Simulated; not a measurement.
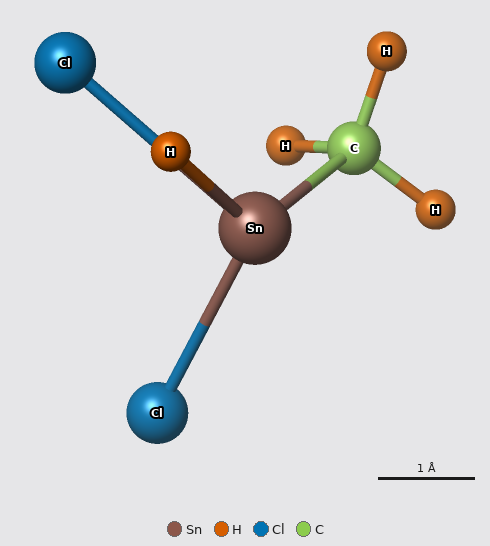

**Figure 1.** The starting structure (ball-and-stick view, seen at a tilt). Sticks mark near contacts.

# Molecular dynamics of CH4Cl2Sn (part 1 of 4)

System: CH4Cl2Sn.
Method: RKS PBE0/def2-SVP.

It belongs to a series of runs on one base structure; here: dynamics from the highest image of the converged band.

The input:
```yaml
crystal:
  periodic: [false, false, false]
  atoms:
    - { symbol: Sn, position_ang: [-0.41383, 0.049887, 0.424696] }
    - { symbol: H, position_ang: [0.839246, 0.263174, 1.686973] }
    - { symbol: Cl, position_ang: [2.184844, -0.374293, 0.742536] }
    - { symbol: Cl, position_ang: [-0.556871, 1.759527, -1.210818] }
    - { symbol: C, position_ang: [-1.011956, -1.701941, -0.672281] }
    - { symbol: H, position_ang: [-0.787569, -2.598891, -0.079721] }
    - { symbol: H, position_ang: [-2.087962, -1.64526, -0.88802] }
    - { symbol: H, position_ang: [-0.443902, -1.710903, -1.612966] }
basis:
  gaussian: { orbitals: def2-SVP }
hamiltonian:
  xc: pbe0
md:
  timestep: 0.5
  n_steps: 200
  ensemble: nve
  temperature: 100.0
  initial_velocities: maxwell_boltzmann
  seed: 5748
```

Run on 2 threads of Arm Neoverse V1, 24 GiB of memory available, shared host.

Launched with:
```bash
dft run input.yaml --threads 2 --pin off --max-ram 3072MiB --backend cpu --events-out ev --progress --plain --runs-dir out
```

Output:
```
Engine: dft, aarch64-unknown-linux-gnu
Functional definition: PBE0
  parameter a = 0.25
  parameter kappa = 0.804
  parameter beta = 0.06672455060314922
  exchange = (1 - a)*pbe_x(kappa = kappa, mu = beta*pi^2/3) + a*exact_x
  correlation = pbe_c(beta = beta)
1094 factors; integrals over basis functions are off by at most 3.9e-4 eV
mean field evaluation 1: about -31956.2696 eV, gradient 4.4e1 eV
mean field evaluation 2: about -31951.9054 eV, gradient 5.6e1 eV
mean field evaluation 4: about -31961.3597 eV, gradient 2.3e0 eV
mean field evaluation 8: about -31961.4064 eV, gradient 6.8e-2 eV
mean field evaluation 16: about -31961.4064 eV, gradient 6.5e-5 eV
mean field -31961.40642132 eV, -1174.5600217641 hartree, gradient 6.5e-5 eV, S^2 0.000000; 0 other end points of the search recorded, 0 dependent functions left out
the calculation of the forces begins
reference -31961.40644890 eV, -1174.5600227776 hartree; 33, 33 occupied and 63, 63 virtual orbitals, 1094 factors
md step     0: t =     0.00 fs  T =   100.0 K  F+E_penalty+E_count = -31961.40642132 eV  E_kin = 0.077556 eV  conserved = -31961.32886532 eV  (26 SCF iters)
these checks for a lower state are left out or cut short: starts, cluster_reference, orbital_swaps, neighbouring_geometries, increment
1094 factors; integrals over basis functions are off by at most 3.8e-4 eV
mean field -31961.40417389 eV, -1174.5599391724 hartree, gradient 1.2e-5 eV, S^2 0.000000; 0 other end points of the search recorded, 0 dependent functions left out
the calculation of the forces begins
reference -31961.40420144 eV, -1174.5599401852 hartree; 33, 33 occupied and 63, 63 virtual orbitals, 1094 factors
md step     1: t =     0.50 fs  T =    97.1 K  F+E_penalty+E_count = -31961.40417389 eV  E_kin = 0.075343 eV  conserved = -31961.32883111 eV  (25 SCF iters)
[... from here on the SCF iterations and repeated set-up lines of each step are left out, up to the last step ...]
md step     2: t =     1.00 fs  T =    89.4 K  F+E_penalty+E_count = -31961.39803285 eV  E_kin = 0.069312 eV  conserved = -31961.32872087 eV  (25 SCF iters)
md step     3: t =     1.50 fs  T =    78.9 K  F+E_penalty+E_count = -31961.38974370 eV  E_kin = 0.061173 eV  conserved = -31961.32857054 eV  (25 SCF iters)
md step     4: t =     2.00 fs  T =    68.6 K  F+E_penalty+E_count = -31961.38166020 eV  E_kin = 0.053224 eV  conserved = -31961.32843616 eV  (24 SCF iters)
md step     5: t =     2.50 fs  T =    61.2 K  F+E_penalty+E_count = -31961.37587020 eV  E_kin = 0.047499 eV  conserved = -31961.32837159 eV  (25 SCF iters)
md step     6: t =     3.00 fs  T =    58.0 K  F+E_penalty+E_count = -31961.37337831 eV  E_kin = 0.044979 eV  conserved = -31961.32839929 eV  (26 SCF iters)
md step     7: t =     3.50 fs  T =    58.4 K  F+E_penalty+E_count = -31961.37376263 eV  E_kin = 0.045264 eV  conserved = -31961.32849906 eV  (26 SCF iters)
md step     8: t =     4.00 fs  T =    60.4 K  F+E_penalty+E_count = -31961.37547978 eV  E_kin = 0.046860 eV  conserved = -31961.32862001 eV  (25 SCF iters)
md step     9: t =     4.50 fs  T =    61.8 K  F+E_penalty+E_count = -31961.37663964 eV  E_kin = 0.047932 eV  conserved = -31961.32870791 eV  (25 SCF iters)
md step    10: t =     5.00 fs  T =    60.7 K  F+E_penalty+E_count = -31961.37584291 eV  E_kin = 0.047113 eV  conserved = -31961.32872949 eV  (24 SCF iters)
md step    11: t =     5.50 fs  T =    56.8 K  F+E_penalty+E_count = -31961.37271144 eV  E_kin = 0.044030 eV  conserved = -31961.32868108 eV  (24 SCF iters)
md step    12: t =     6.00 fs  T =    50.8 K  F+E_penalty+E_count = -31961.36795989 eV  E_kin = 0.039375 eV  conserved = -31961.32858458 eV  (24 SCF iters)
md step    13: t =     6.50 fs  T =    44.6 K  F+E_penalty+E_count = -31961.36306921 eV  E_kin = 0.034594 eV  conserved = -31961.32847496 eV  (25 SCF iters)
md step    14: t =     7.00 fs  T =    40.4 K  F+E_penalty+E_count = -31961.35974272 eV  E_kin = 0.031355 eV  conserved = -31961.32838813 eV  (24 SCF iters)
md step    15: t =     7.50 fs  T =    40.0 K  F+E_penalty+E_count = -31961.35933753 eV  E_kin = 0.030986 eV  conserved = -31961.32835150 eV  (24 SCF iters)
md step    16: t =     8.00 fs  T =    43.9 K  F+E_penalty+E_count = -31961.36242688 eV  E_kin = 0.034049 eV  conserved = -31961.32837786 eV  (25 SCF iters)
md step    17: t =     8.50 fs  T =    51.7 K  F+E_penalty+E_count = -31961.36859467 eV  E_kin = 0.040132 eV  conserved = -31961.32846283 eV  (24 SCF iters)
md step    18: t =     9.00 fs  T =    61.8 K  F+E_penalty+E_count = -31961.37650531 eV  E_kin = 0.047920 eV  conserved = -31961.32858579 eV  (25 SCF iters)
md step    19: t =     9.50 fs  T =    71.6 K  F+E_penalty+E_count = -31961.38423459 eV  E_kin = 0.055520 eV  conserved = -31961.32871417 eV  (24 SCF iters)
md step    20: t =    10.00 fs  T =    78.6 K  F+E_penalty+E_count = -31961.38979075 eV  E_kin = 0.060981 eV  conserved = -31961.32881022 eV  (27 SCF iters)
md step    21: t =    10.50 fs  T =    81.1 K  F+E_penalty+E_count = -31961.39170676 eV  E_kin = 0.062865 eV  conserved = -31961.32884168 eV  (24 SCF iters)
md step    22: t =    11.00 fs  T =    78.3 K  F+E_penalty+E_count = -31961.38953733 eV  E_kin = 0.060743 eV  conserved = -31961.32879441 eV  (24 SCF iters)
md step    23: t =    11.50 fs  T =    71.4 K  F+E_penalty+E_count = -31961.38407086 eV  E_kin = 0.055390 eV  conserved = -31961.32868068 eV  (24 SCF iters)
md step    24: t =    12.00 fs  T =    62.6 K  F+E_penalty+E_count = -31961.37711609 eV  E_kin = 0.048574 eV  conserved = -31961.32854183 eV  (24 SCF iters)
md step    25: t =    12.50 fs  T =    54.7 K  F+E_penalty+E_count = -31961.37085481 eV  E_kin = 0.042421 eV  conserved = -31961.32843352 eV  (25 SCF iters)
md step    26: t =    13.00 fs  T =    49.7 K  F+E_penalty+E_count = -31961.36698314 eV  E_kin = 0.038583 eV  conserved = -31961.32840001 eV  (24 SCF iters)
md step    27: t =    13.50 fs  T =    48.5 K  F+E_penalty+E_count = -31961.36603117 eV  E_kin = 0.037580 eV  conserved = -31961.32845153 eV  (24 SCF iters)
md step    28: t =    14.00 fs  T =    49.8 K  F+E_penalty+E_count = -31961.36720825 eV  E_kin = 0.038650 eV  conserved = -31961.32855852 eV  (24 SCF iters)
md step    29: t =    14.50 fs  T =    51.8 K  F+E_penalty+E_count = -31961.36885229 eV  E_kin = 0.040184 eV  conserved = -31961.32866875 eV  (24 SCF iters)
md step    30: t =    15.00 fs  T =    52.2 K  F+E_penalty+E_count = -31961.36922909 eV  E_kin = 0.040495 eV  conserved = -31961.32873415 eV  (24 SCF iters)
md step    31: t =    15.50 fs  T =    49.7 K  F+E_penalty+E_count = -31961.36727829 eV  E_kin = 0.038547 eV  conserved = -31961.32873107 eV  (24 SCF iters)
md step    32: t =    16.00 fs  T =    44.3 K  F+E_penalty+E_count = -31961.36299739 eV  E_kin = 0.034333 eV  conserved = -31961.32866455 eV  (24 SCF iters)
md step    33: t =    16.50 fs  T =    37.2 K  F+E_penalty+E_count = -31961.35738221 eV  E_kin = 0.028822 eV  conserved = -31961.32856069 eV  (24 SCF iters)
md step    34: t =    17.00 fs  T =    30.4 K  F+E_penalty+E_count = -31961.35203065 eV  E_kin = 0.023576 eV  conserved = -31961.32845439 eV  (24 SCF iters)
md step    35: t =    17.50 fs  T =    26.1 K  F+E_penalty+E_count = -31961.34859730 eV  E_kin = 0.020219 eV  conserved = -31961.32837797 eV  (24 SCF iters)
md step    36: t =    18.00 fs  T =    25.7 K  F+E_penalty+E_count = -31961.34827899 eV  E_kin = 0.019926 eV  conserved = -31961.32835344 eV  (25 SCF iters)
md step    37: t =    18.50 fs  T =    29.7 K  F+E_penalty+E_count = -31961.35146017 eV  E_kin = 0.023072 eV  conserved = -31961.32838833 eV  (25 SCF iters)
md step    38: t =    19.00 fs  T =    37.5 K  F+E_penalty+E_count = -31961.35758881 eV  E_kin = 0.029114 eV  conserved = -31961.32847496 eV  (25 SCF iters)
md step    39: t =    19.50 fs  T =    47.3 K  F+E_penalty+E_count = -31961.36529875 eV  E_kin = 0.036707 eV  conserved = -31961.32859213 eV  (24 SCF iters)
md step    40: t =    20.00 fs  T =    56.8 K  F+E_penalty+E_count = -31961.37274897 eV  E_kin = 0.044040 eV  conserved = -31961.32870911 eV  (25 SCF iters)
md step    41: t =    20.50 fs  T =    63.6 K  F+E_penalty+E_count = -31961.37811298 eV  E_kin = 0.049320 eV  conserved = -31961.32879285 eV  (24 SCF iters)
md step    42: t =    21.00 fs  T =    66.1 K  F+E_penalty+E_count = -31961.38011096 eV  E_kin = 0.051297 eV  conserved = -31961.32881445 eV  (25 SCF iters)
md step    43: t =    21.50 fs  T =    64.1 K  F+E_penalty+E_count = -31961.37845228 eV  E_kin = 0.049691 eV  conserved = -31961.32876143 eV  (27 SCF iters)
md step    44: t =    22.00 fs  T =    58.5 K  F+E_penalty+E_count = -31961.37401717 eV  E_kin = 0.045371 eV  conserved = -31961.32864579 eV  (25 SCF iters)
md step    45: t =    22.50 fs  T =    51.8 K  F+E_penalty+E_count = -31961.36864608 eV  E_kin = 0.040139 eV  conserved = -31961.32850732 eV  (26 SCF iters)
md step    46: t =    23.00 fs  T =    46.6 K  F+E_penalty+E_count = -31961.36451617 eV  E_kin = 0.036117 eV  conserved = -31961.32839948 eV  (26 SCF iters)
md step    47: t =    23.50 fs  T =    45.1 K  F+E_penalty+E_count = -31961.36330769 eV  E_kin = 0.034940 eV  conserved = -31961.32836724 eV  (26 SCF iters)
md step    48: t =    24.00 fs  T =    47.8 K  F+E_penalty+E_count = -31961.36552267 eV  E_kin = 0.037101 eV  conserved = -31961.32842193 eV  (26 SCF iters)
md step    49: t =    24.50 fs  T =    53.9 K  F+E_penalty+E_count = -31961.37031578 eV  E_kin = 0.041781 eV  conserved = -31961.32853460 eV  (26 SCF iters)
md step    50: t =    25.00 fs  T =    61.0 K  F+E_penalty+E_count = -31961.37593566 eV  E_kin = 0.047284 eV  conserved = -31961.32865166 eV  (25 SCF iters)
md step    51: t =    25.50 fs  T =    66.8 K  F+E_penalty+E_count = -31961.38054621 eV  E_kin = 0.051824 eV  conserved = -31961.32872189 eV  (25 SCF iters)
md step    52: t =    26.00 fs  T =    70.0 K  F+E_penalty+E_count = -31961.38302150 eV  E_kin = 0.054303 eV  conserved = -31961.32871808 eV  (25 SCF iters)
md step    53: t =    26.50 fs  T =    70.6 K  F+E_penalty+E_count = -31961.38338135 eV  E_kin = 0.054738 eV  conserved = -31961.32864360 eV  (25 SCF iters)
md step    54: t =    27.00 fs  T =    69.9 K  F+E_penalty+E_count = -31961.38275561 eV  E_kin = 0.054230 eV  conserved = -31961.32852568 eV  (25 SCF iters)
md step    55: t =    27.50 fs  T =    70.4 K  F+E_penalty+E_count = -31961.38297027 eV  E_kin = 0.054568 eV  conserved = -31961.32840257 eV  (25 SCF iters)
md step    56: t =    28.00 fs  T =    74.3 K  F+E_penalty+E_count = -31961.38595156 eV  E_kin = 0.057641 eV  conserved = -31961.32831021 eV  (25 SCF iters)
md step    57: t =    28.50 fs  T =    83.7 K  F+E_penalty+E_count = -31961.39315334 eV  E_kin = 0.064880 eV  conserved = -31961.32827335 eV  (26 SCF iters)
md step    58: t =    29.00 fs  T =    99.1 K  F+E_penalty+E_count = -31961.40516252 eV  E_kin = 0.076862 eV  conserved = -31961.32830056 eV  (26 SCF iters)
md step    59: t =    29.50 fs  T =   120.2 K  F+E_penalty+E_count = -31961.42156865 eV  E_kin = 0.093187 eV  conserved = -31961.32838158 eV  (26 SCF iters)
md step    60: t =    30.00 fs  T =   145.2 K  F+E_penalty+E_count = -31961.44112086 eV  E_kin = 0.112629 eV  conserved = -31961.32849203 eV  (32 SCF iters)
md step    61: t =    30.50 fs  T =   172.2 K  F+E_penalty+E_count = -31961.46212356 eV  E_kin = 0.133526 eV  conserved = -31961.32859748 eV  (32 SCF iters)
md step    62: t =    31.00 fs  T =   199.0 K  F+E_penalty+E_count = -31961.48298739 eV  E_kin = 0.154326 eV  conserved = -31961.32866109 eV  (31 SCF iters)
md step    63: t =    31.50 fs  T =   224.6 K  F+E_penalty+E_count = -31961.50280850 eV  E_kin = 0.174155 eV  conserved = -31961.32865381 eV  (31 SCF iters)
md step    64: t =    32.00 fs  T =   249.2 K  F+E_penalty+E_count = -31961.52181477 eV  E_kin = 0.193249 eV  conserved = -31961.32856569 eV  (28 SCF iters)
md step    65: t =    32.50 fs  T =   274.8 K  F+E_penalty+E_count = -31961.54150097 eV  E_kin = 0.213086 eV  conserved = -31961.32841506 eV  (31 SCF iters)
md step    66: t =    33.00 fs  T =   304.4 K  F+E_penalty+E_count = -31961.56432119 eV  E_kin = 0.236073 eV  conserved = -31961.32824786 eV  (31 SCF iters)
md step    67: t =    33.50 fs  T =   341.5 K  F+E_penalty+E_count = -31961.59296277 eV  E_kin = 0.264840 eV  conserved = -31961.32812232 eV  (31 SCF iters)
md step    68: t =    34.00 fs  T =   388.6 K  F+E_penalty+E_count = -31961.62945127 eV  E_kin = 0.301369 eV  conserved = -31961.32808190 eV  (31 SCF iters)
md step    69: t =    34.50 fs  T =   446.6 K  F+E_penalty+E_count = -31961.67449204 eV  E_kin = 0.346359 eV  conserved = -31961.32813255 eV  (31 SCF iters)
md step    70: t =    35.00 fs  T =   514.6 K  F+E_penalty+E_count = -31961.72737665 eV  E_kin = 0.399133 eV  conserved = -31961.32824321 eV  (31 SCF iters)
md step    71: t =    35.50 fs  T =   590.7 K  F+E_penalty+E_count = -31961.78646592 eV  E_kin = 0.458101 eV  conserved = -31961.32836514 eV  (31 SCF iters)
md step    72: t =    36.00 fs  T =   672.4 K  F+E_penalty+E_count = -31961.84994885 eV  E_kin = 0.521489 eV  conserved = -31961.32845978 eV  (31 SCF iters)
md step    73: t =    36.50 fs  T =   758.1 K  F+E_penalty+E_count = -31961.91646440 eV  E_kin = 0.587950 eV  conserved = -31961.32851433 eV  (31 SCF iters)
md step    74: t =    37.00 fs  T =   846.9 K  F+E_penalty+E_count = -31961.98533007 eV  E_kin = 0.656787 eV  conserved = -31961.32854305 eV  (31 SCF iters)
md step    75: t =    37.50 fs  T =   938.4 K  F+E_penalty+E_count = -31962.05635804 eV  E_kin = 0.727784 eV  conserved = -31961.32857362 eV  (31 SCF iters)
md step    76: t =    38.00 fs  T =  1032.5 K  F+E_penalty+E_count = -31962.12942980 eV  E_kin = 0.800795 eV  conserved = -31961.32863529 eV  (31 SCF iters)
md step    77: t =    38.50 fs  T =  1128.6 K  F+E_penalty+E_count = -31962.20403616 eV  E_kin = 0.875290 eV  conserved = -31961.32874608 eV  (31 SCF iters)
md step    78: t =    39.00 fs  T =  1225.0 K  F+E_penalty+E_count = -31962.27896989 eV  E_kin = 0.950063 eV  conserved = -31961.32890708 eV  (31 SCF iters)
md step    79: t =    39.50 fs  T =  1319.3 K  F+E_penalty+E_count = -31962.35226933 eV  E_kin = 1.023165 eV  conserved = -31961.32910423 eV  (31 SCF iters)
md step    80: t =    40.00 fs  T =  1408.1 K  F+E_penalty+E_count = -31962.42140617 eV  E_kin = 1.092093 eV  conserved = -31961.32931348 eV  (30 SCF iters)
md step    81: t =    40.50 fs  T =  1488.1 K  F+E_penalty+E_count = -31962.48365096 eV  E_kin = 1.154148 eV  conserved = -31961.32950310 eV  (30 SCF iters)
md step    82: t =    41.00 fs  T =  1556.2 K  F+E_penalty+E_count = -31962.53656162 eV  E_kin = 1.206923 eV  conserved = -31961.32963840 eV  (29 SCF iters)
md step    83: t =    41.50 fs  T =  1610.2 K  F+E_penalty+E_count = -31962.57850485 eV  E_kin = 1.248810 eV  conserved = -31961.32969455 eV  (25 SCF iters)
md step    84: t =    42.00 fs  T =  1649.6 K  F+E_penalty+E_count = -31962.60905689 eV  E_kin = 1.279399 eV  conserved = -31961.32965835 eV  (29 SCF iters)
md step    85: t =    42.50 fs  T =  1675.8 K  F+E_penalty+E_count = -31962.62919544 eV  E_kin = 1.299659 eV  conserved = -31961.32953648 eV  (30 SCF iters)
md step    86: t =    43.00 fs  T =  1691.4 K  F+E_penalty+E_count = -31962.64116599 eV  E_kin = 1.311803 eV  conserved = -31961.32936328 eV  (29 SCF iters)
md step    87: t =    43.50 fs  T =  1700.4 K  F+E_penalty+E_count = -31962.64794191 eV  E_kin = 1.318750 eV  conserved = -31961.32919198 eV  (31 SCF iters)
md step    88: t =    44.00 fs  T =  1706.3 K  F+E_penalty+E_count = -31962.65239638 eV  E_kin = 1.323319 eV  conserved = -31961.32907715 eV  (31 SCF iters)
md step    89: t =    44.50 fs  T =  1711.6 K  F+E_penalty+E_count = -31962.65647152 eV  E_kin = 1.327422 eV  conserved = -31961.32904967 eV  (31 SCF iters)
md step    90: t =    45.00 fs  T =  1717.0 K  F+E_penalty+E_count = -31962.66071902 eV  E_kin = 1.331620 eV  conserved = -31961.32909950 eV  (25 SCF iters)
md step    91: t =    45.50 fs  T =  1721.7 K  F+E_penalty+E_count = -31962.66444741 eV  E_kin = 1.335263 eV  conserved = -31961.32918475 eV  (25 SCF iters)
md step    92: t =    46.00 fs  T =  1724.1 K  F+E_penalty+E_count = -31962.66637951 eV  E_kin = 1.337129 eV  conserved = -31961.32925061 eV  (24 SCF iters)
md step    93: t =    46.50 fs  T =  1722.9 K  F+E_penalty+E_count = -31962.66549289 eV  E_kin = 1.336235 eV  conserved = -31961.32925828 eV  (25 SCF iters)
md step    94: t =    47.00 fs  T =  1718.0 K  F+E_penalty+E_count = -31962.66163408 eV  E_kin = 1.332436 eV  conserved = -31961.32919798 eV  (25 SCF iters)
md step    95: t =    47.50 fs  T =  1710.5 K  F+E_penalty+E_count = -31962.65568487 eV  E_kin = 1.326596 eV  conserved = -31961.32908892 eV  (24 SCF iters)
md step    96: t =    48.00 fs  T =  1702.4 K  F+E_penalty+E_count = -31962.64928132 eV  E_kin = 1.320314 eV  conserved = -31961.32896728 eV  (25 SCF iters)
md step    97: t =    48.50 fs  T =  1696.0 K  F+E_penalty+E_count = -31962.64425491 eV  E_kin = 1.315383 eV  conserved = -31961.32887234 eV  (24 SCF iters)
md step    98: t =    49.00 fs  T =  1693.2 K  F+E_penalty+E_count = -31962.64201832 eV  E_kin = 1.313185 eV  conserved = -31961.32883318 eV  (24 SCF iters)
md step    99: t =    49.50 fs  T =  1694.6 K  F+E_penalty+E_count = -31962.64309393 eV  E_kin = 1.314231 eV  conserved = -31961.32886324 eV  (24 SCF iters)
md step   100: t =    50.00 fs  T =  1699.3 K  F+E_penalty+E_count = -31962.64690120 eV  E_kin = 1.317945 eV  conserved = -31961.32895631 eV  (24 SCF iters)
md step   101: t =    50.50 fs  T =  1705.5 K  F+E_penalty+E_count = -31962.65184316 eV  E_kin = 1.322751 eV  conserved = -31961.32909241 eV  (24 SCF iters)
md step   102: t =    51.00 fs  T =  1710.2 K  F+E_penalty+E_count = -31962.65563090 eV  E_kin = 1.326391 eV  conserved = -31961.32924037 eV  (23 SCF iters)
md step   103: t =    51.50 fs  T =  1710.3 K  F+E_penalty+E_count = -31962.65577604 eV  E_kin = 1.326410 eV  conserved = -31961.32936557 eV  (26 SCF iters)
md step   104: t =    52.00 fs  T =  1702.9 K  F+E_penalty+E_count = -31962.65013233 eV  E_kin = 1.320692 eV  conserved = -31961.32944053 eV  (24 SCF iters)
md step   105: t =    52.50 fs  T =  1686.4 K  F+E_penalty+E_count = -31962.63733986 eV  E_kin = 1.307892 eV  conserved = -31961.32944823 eV  (23 SCF iters)
md step   106: t =    53.00 fs  T =  1660.3 K  F+E_penalty+E_count = -31962.61706955 eV  E_kin = 1.287676 eV  conserved = -31961.32939316 eV  (23 SCF iters)
```

The PBE0/def2-SVP dynamics run behind this (8 atoms in its input) took 9.6 min on 2 threads of Arm Neoverse V1. The machine was shared, and the program was a development build.
